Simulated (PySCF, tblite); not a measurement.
**C₃H₁₁AsNSi radical: geometry, infrared bands and EPR parameters**

What infrared bands and EPR parameters should C₃H₁₁AsNSi radical (`CN(C)C[SiH2][AsH]`) show?

Programs: tblite 0.8.0 and PySCF 2.14.0, with density-fitted response routines of our own. Each step states its level of theory. These are calculated values for one molecule in the gas phase, unless marked as measured. Atoms count from 0, in the outputs and in this text.

**1. Starting geometry**

17 atoms, charge 0, multiplicity 2; geometry from: force field or distance geometry start.

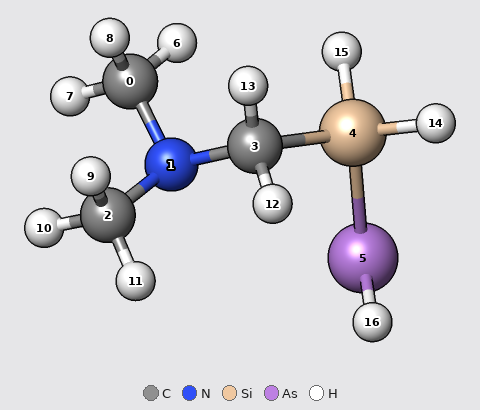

The starting geometry (carbon grey, nitrogen blue, silicon light orange, arsenic purple, hydrogen white), atoms numbered; sticks join atoms by distance.

**2. Geometry optimisation with GFN2-xTB**

Job settings and geometry (Å):

```
{"job": {"kind": "relax", "xc": "GFN2-xTB", "basis": "xTB"}, "charge": 0, "multiplicity": 2}
C     -1.368300     0.206200    -1.132600
N     -0.399200    -0.481800    -0.291400
C     -1.015800    -1.671200     0.331800
C      0.124900     0.420900     0.759600
Si     1.539200     1.450400     0.113500
As     3.154200     0.057000    -0.802000
H     -0.915000     1.098200    -1.618900
H     -1.711900    -0.458600    -1.943800
H     -2.256900     0.535700    -0.541600
H     -1.854100    -1.375100     1.020400
H     -1.432500    -2.341700    -0.460600
H     -0.273100    -2.255500     0.897600
H      0.549600    -0.166500     1.624100
H     -0.665000     1.074400     1.176200
H      2.123500     2.235000     1.211800
H      1.055700     2.383100    -0.913100
H      3.337700    -0.698400     0.559300
```

Launch:

```sh
OMP_NUM_THREADS=1 python probes_run.py task.json out
```

One launch serves the whole session: the jobs run in the order shown.

Output:

```text
step      E/eV     max force
  0    -516.91606    1.315
  1    -517.00408    0.619
  2    -517.04807    0.471
  3    -517.06133    0.342
  4    -517.07354    0.284
  5    -517.08089    0.248
  6    -517.08686    0.228
  7    -517.08960    0.151
  8    -517.09131    0.118
  9    -517.09261    0.120
 10    -517.09386    0.105
 11    -517.09518    0.094
 12    -517.09668    0.124
 13    -517.09815    0.104
 14    -517.09944    0.103
 15    -517.10060    0.086
 16    -517.10180    0.095
 17    -517.10300    0.107
 18    -517.10394    0.067
 19    -517.10458    0.055
 20    -517.10512    0.057
 21    -517.10577    0.091
 22    -517.10666    0.102
 23    -517.10780    0.111
 24    -517.10892    0.090
 25    -517.10978    0.096
 26    -517.11055    0.100
 27    -517.11143    0.089
 28    -517.11275    0.136
 29    -517.11482    0.172
 30    -517.11730    0.167
 31    -517.11928    0.105
 32    -517.12036    0.086
 33    -517.12093    0.079
 34    -517.12159    0.098
 35    -517.12249    0.085
 36    -517.12352    0.088
 37    -517.12460    0.108
 38    -517.12581    0.111
 39    -517.12732    0.105
 40    -517.12947    0.105
 41    -517.13195    0.153
 42    -517.13511    0.184
 43    -517.13824    0.166
 44    -517.14116    0.140
 45    -517.14356    0.116
 46    -517.14594    0.180
 47    -517.14887    0.198
 48    -517.15167    0.222
 49    -517.15517    0.223
 50    -517.15900    0.165
 51    -517.16370    0.146
 52    -517.16581    0.128
 53    -517.16812    0.091
 54    -517.16951    0.102
 55    -517.17079    0.090
 56    -517.17162    0.059
 57    -517.17226    0.070
 58    -517.17297    0.066
 59    -517.17380    0.056
 60    -517.17443    0.048
 61    -517.17480    0.036
 62    -517.17505    0.034
 63    -517.17525    0.032
 64    -517.17544    0.032
 65    -517.17561    0.031
 66    -517.17572    0.024
 67    -517.17578    0.018
 68    -517.17582    0.017
 69    -517.17586    0.016
 70    -517.17593    0.020
 71    -517.17601    0.020
 72    -517.17611    0.018
 73    -517.17620    0.020
 74    -517.17628    0.021
 75    -517.17634    0.021
 76    -517.17638    0.024
 77    -517.17644    0.026
 78    -517.17653    0.030
 79    -517.17669    0.045
 80    -517.17691    0.047
 81    -517.17714    0.041
 82    -517.17732    0.039
 83    -517.17745    0.030
 84    -517.17757    0.029
 85    -517.17768    0.027
 86    -517.17775    0.016
 87    -517.17779    0.011
 88    -517.17781    0.012
 89    -517.17783    0.009
```

Relaxation path: (not every step is listed)

```tsv
step	energy from step 0 (eV)	largest force (eV/Å)
0	0.0000	1.3152
1	-0.0880	0.6195
2	-0.1320	0.4715
3	-0.1453	0.3425
4	-0.1575	0.2836
5	-0.1648	0.2482
6	-0.1708	0.2281
7	-0.1735	0.1512
8	-0.1753	0.1176
15	-0.1845	0.0858
22	-0.1906	0.1018
29	-0.1988	0.1723
36	-0.2075	0.0884
43	-0.2222	0.1657
50	-0.2429	0.1653
57	-0.2562	0.0704
64	-0.2594	0.0318
71	-0.2600	0.0198
78	-0.2605	0.0304
84	-0.2615	0.0292
85	-0.2616	0.0267
86	-0.2617	0.0157
87	-0.2617	0.0110
88	-0.2618	0.0121
89	-0.2618	0.0090
```

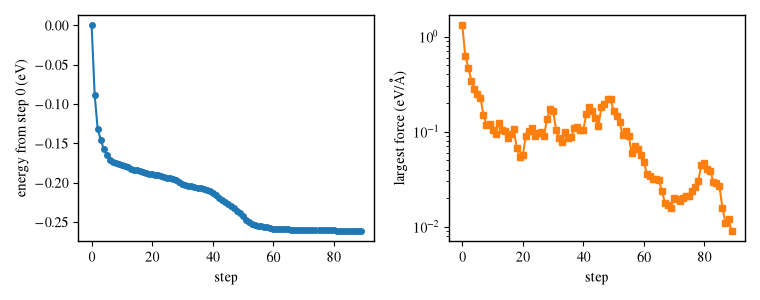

Energy and largest force along the relaxation.

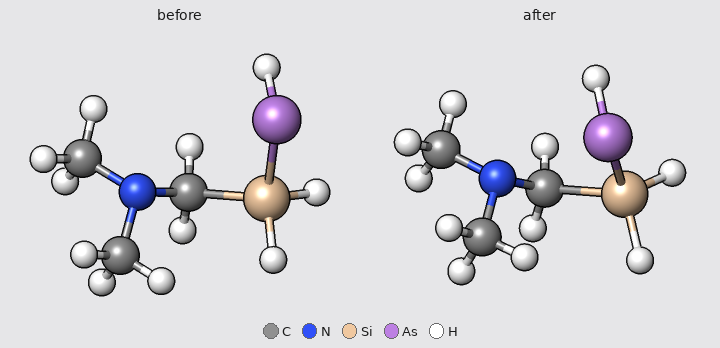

The geometry before (left) and after (right).

Close pairs (by a distance rule), those that changed most:

```tsv
bond	before (Å)	after (Å)	change (Å)
As5–H16	1.568	1.506	-0.062
C3–Si4	1.865	1.916	+0.051
C3–H12	1.128	1.092	-0.037
C2–H10	1.119	1.090	-0.029
N1–C2	1.478	1.450	-0.027
Si4–As5	2.321	2.297	-0.024
C2–H9	1.125	1.101	-0.023
C0–H6	1.112	1.090	-0.022
```

The next job starts from the end point, and lists it.

**3. Harmonic vibrations with GFN2-xTB**

Job settings and geometry (Å):

```
{"job": {"kind": "ir", "xc": "GFN2-xTB", "basis": "xTB"}, "charge": 0, "multiplicity": 2}
C     -1.085158     0.087915    -1.194322
N     -0.290230    -0.495019    -0.132839
C     -0.981033    -1.632079     0.444678
C      0.045770     0.507497     0.874847
Si     1.502457     1.551391     0.197652
As     2.503226     0.070686    -1.245270
H     -0.539501     0.915146    -1.648379
H     -1.270351    -0.665172    -1.960160
H     -2.053304     0.466544    -0.830983
H     -1.929389    -1.346026     0.925423
H     -1.193525    -2.360144    -0.337951
H     -0.340066    -2.102445     1.189431
H      0.392669    -0.018627     1.766103
H     -0.836366     1.092266     1.172686
H      2.258367     2.056470     1.357323
H      0.985132     2.757535    -0.470746
H      2.824302    -0.873907    -0.117401
```

Output:

```text
mode    cm-1     km/mol
  1      50.8      1.70
  2      76.8      0.07
  3     125.0      0.87
  4     168.7      0.16
  5     212.5      2.45
  6     225.2      0.15
  7     255.3      4.00
  8     379.6      9.15
  9     386.8     14.78
 10     393.1     14.97
 11     406.2      7.91
 12     448.3     16.27
 13     548.7     12.98
 14     637.4    228.06
 15     679.2     34.46
 16     748.3    126.72
 17     789.7     51.57
 18     833.5    299.25
 19     889.9     23.63
 20    1036.4      3.64
 21    1051.0      7.83
 22    1078.2      3.95
 23    1117.4      5.66
 24    1166.9      3.62
 25    1246.5     22.34
 26    1257.8      2.09
 27    1303.7      5.89
 28    1411.7      1.77
 29    1424.4      0.60
 30    1478.8      1.83
 31    1481.9      1.78
 32    1489.4      4.55
 33    1493.0      0.90
 34    1498.1      5.46
 35    1889.2    606.90
 36    2141.6    509.50
 37    2163.4    273.79
 38    2846.1     27.76
 39    2851.3     21.68
 40    2862.0    217.68
 41    2967.9     40.04
 42    2996.3     34.47
 43    3003.1      5.95
 44    3007.6     70.59
 45    3012.8     37.42
```

Which atoms move in the most intense modes:

```tsv
cm⁻¹	km/mol	atoms
637	228.1	H14 45 %, H16 32 %
748	126.7	C3 43 %, Si4 26 %
834	299.2	H15 47 %, H14 47 %
1889	606.9	H16 99 %
2142	509.5	H14 67 %, H15 29 %
2163	273.8	H15 68 %, H14 30 %
2862	217.7	H9 52 %, H8 28 %, H13 14 %
3008	70.6	H10 61 %, H7 31 %
```

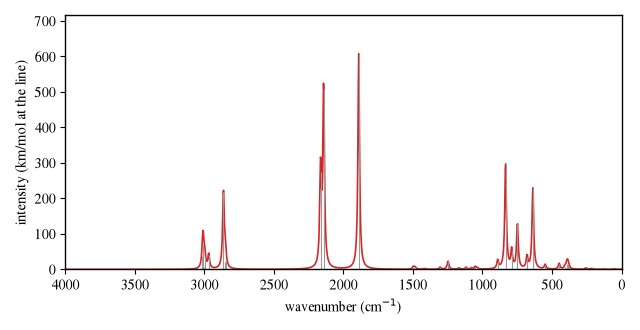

The infrared spectrum from these modes, unscaled. Lines are broadened to a width of 14 cm⁻¹ (Lorentzian).

**4. g tensor and hyperfine couplings: B3LYP/def2-TZVP-core+pcH-1**

Same as in step 3 but for these lines:

```diff
@@ -1,2 +1,2 @@
-{"job": {"kind": "ir", "xc": "GFN2-xTB", "basis": "xTB"}, "charge": 0, "multiplicity": 2}
+{"job": {"kind": "epr", "basis": "pcH-1"}, "charge": 0, "multiplicity": 2}
 C     -1.085158     0.087915    -1.194322
```

Method: UKS B3LYP, def2-TZVP-core on As, pcH-1 on C H N Si, non-relativistic, mean-field spin-orbit, GIAO.

Output:

```text
UKS, coarse grid
  cycle   1  E = -2701.04671413  |g| = 1.36e+00
  cycle   2  E = -2701.03502681  |g| = 6.34e-01
  cycle   3  E = -2701.06786296  |g| = 3.68e-01
  cycle   4  E = -2701.10679395  |g| = 1.04e-01
  cycle   5  E = -2701.11160837  |g| = 2.17e-02
  cycle   6  E = -2701.11176874  |g| = 5.99e-03
  cycle   7  E = -2701.11179198  |g| = 2.21e-03
  cycle   8  E = -2701.11179686  |g| = 8.39e-04
UKS, final grid
  cycle   1  E = -2701.11182913  |g| = 8.52e-04
  cycle   2  E = -2701.11182887  |g| = 1.26e-03
  cycle   3  E = -2701.11182954  |g| = 1.42e-04
  cycle   4  E = -2701.11182956  |g| = 1.05e-04
  cycle   5  E = -2701.11182956  |g| = 2.90e-05
E = -2701.11182956 Eh   <S^2> = 0.7531 (exact 0.7500)
g shifts (ppm)      1          2          3
  rmc          -187       -187       -187
  gc            -17         49         42
  oz_so         331      29088      89565
  total         128      28950      89420
hyperfine (MHz)  atom isotope    a_iso     a_fc   dipolar eigenvalues
    0   13C      -2.09      -2.09     -0.96      0.22      0.75
    1   14N      27.73      27.81     -3.86     -3.74      7.61
    2   13C      -3.29      -3.29     -0.67     -0.62      1.29
    3   13C       5.30       5.24     -2.23     -0.61      2.83
    4  29Si      19.15      18.64     -2.44     -0.64      3.07
    5  75As       7.18      25.00   -266.22   -256.25    522.48
    6    1H      -0.60      -0.61     -3.19     -1.74      4.92
    7    1H       0.50       0.52     -1.90     -1.09      2.99
    8    1H       0.22       0.23     -1.47     -0.76      2.23
    9    1H      13.14      13.15     -1.14     -0.63      1.77
   10    1H       2.55       2.57     -1.42     -0.98      2.40
   11    1H       1.50       1.51     -1.43     -0.99      2.42
   12    1H       0.03      -0.02     -1.89     -0.82      2.71
   13    1H      -2.85      -2.85     -2.01     -0.79      2.80
   14    1H      22.12      22.13     -2.15     -1.14      3.29
   15    1H      -1.51      -1.52     -2.29     -1.35      3.63
   16    1H     -31.28     -32.10    -13.13      3.15      9.98
```

Wall time 3.9 min (1 thread of Arm Neoverse V2, shared host); peak memory 1.4 GiB.

Principal g values 2.00245, 2.03127, 2.09174; g(iso) = 2.04182, against 2.00232 for a free electron.

Mean a(iso) over the nuclei that a row names, and the largest dipolar term of the row (other rows stand at the frozen geometry):

```tsv
nuclei	isotope	a(iso) (MHz)	a(iso) (G, at g = 2.0023)	largest dipolar term (MHz)
H16	1H	-31.3	-11.2	-13.1
N1	14N	27.7	9.9	7.6
Si4	29Si	19.1	6.8	3.1
H14, H15	1H	10.3	3.7	3.6
As5	75As	7.2	2.6	522.5
C3	13C	5.3	1.9	2.8
H6, H7, H8, H9, H10, H11	1H	2.9	1.0	4.9
C0, C2	13C	-2.7	-1.0	1.3
H12, H13	1H	-1.4	-0.5	2.8
```

Mulliken spin populations:

C0 0.00; N1 0.06; C2 0.00; C3 0.01; Si4 -0.01; As5 0.95; H6 0.00; H7 0.00; H8 0.00; H9 0.00; H10 0.00; H11 0.00; H12 0.00; H13 0.00; H14 0.01; H15 0.00; H16 -0.02

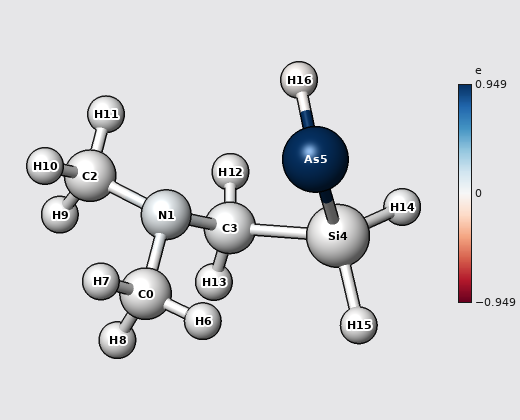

Mulliken spin populations, as colours on the atoms.

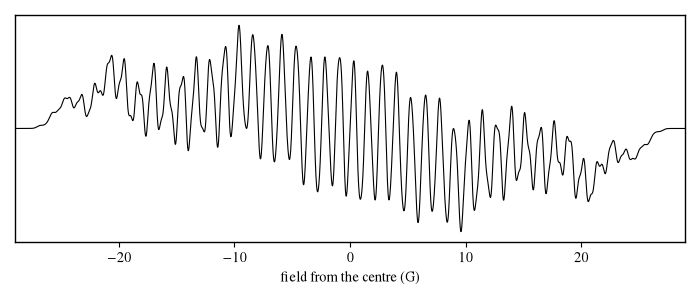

First-order isotropic spectrum (first derivative, main isotopes with spin only, couplings over 0.8 MHz, Gaussian width 0.3 G; couplings of the frozen geometry, rotation of groups not averaged beyond the rows shown).

Orbitals, density, ELF and potential are computed afterwards from the orbital file.

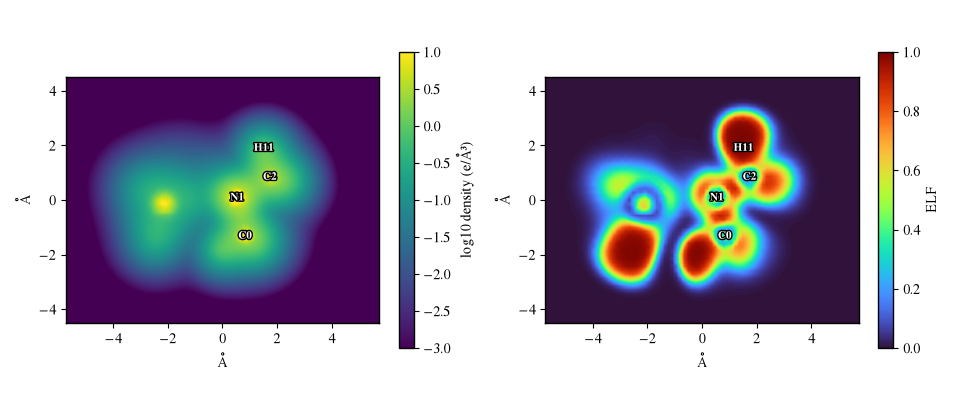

Density (left) and ELF (right) in a plane through or near 4 of the atoms.

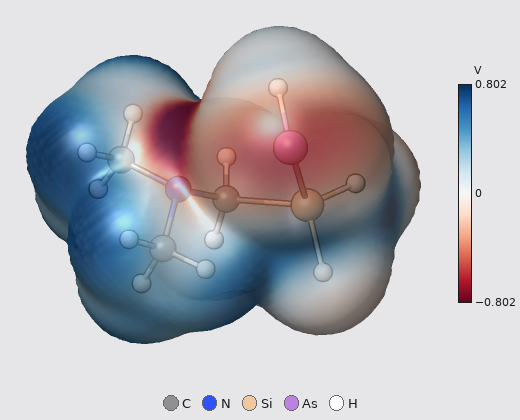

The potential that a unit positive charge feels on the 0.002 e/bohr³ surface, from -0.64 V near N1 to 0.80 V near H12.

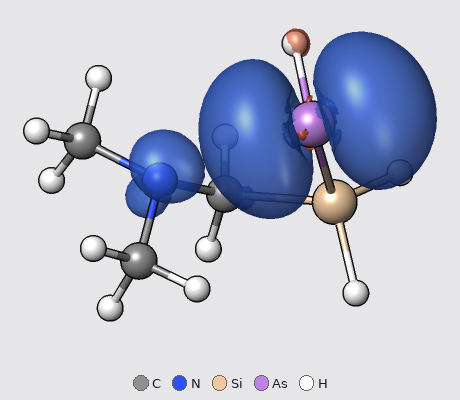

Spin density at ±0.02 e/Å³ (alpha excess blue, beta excess red).

**5. Results**

| quantity | value |
| --- | --- |
| strongest single infrared mode (GFN2-xTB) | 1889 cm⁻¹, 607 km/mol |
| zero-point energy (GFN2-xTB) | 82.2 kcal/mol |
| g(iso) (B3LYP) | 2.04182 |
| ⟨S²⟩ | 0.753 (exact 0.75) |
| largest a(iso) (averaged by class) | 1H on H16, -31.3 MHz |
| potential on the surface of density 0.002 e/bohr³, 1st and 99th percentile | -0.64 V and 0.80 V |

**Reading.** Relaxing lowered the energy by 0.262 eV in 89 steps; the close pair that moved most is As5–H16, from 1.568 to 1.506 Å. No mode is imaginary among the 45: a minimum at this level. The strongest single mode, at 1889 cm⁻¹, moves mainly H16. Unscaled tight-binding wavenumbers are off by several per cent, some by more. Its intensities can rank the bands wrongly. As5 carries the largest spin population, 0.95 e. The isotropic g lies 39.5 ppt above the free-electron value. The hyperfine terms hold no scalar relativity, which the heavier nuclei need.
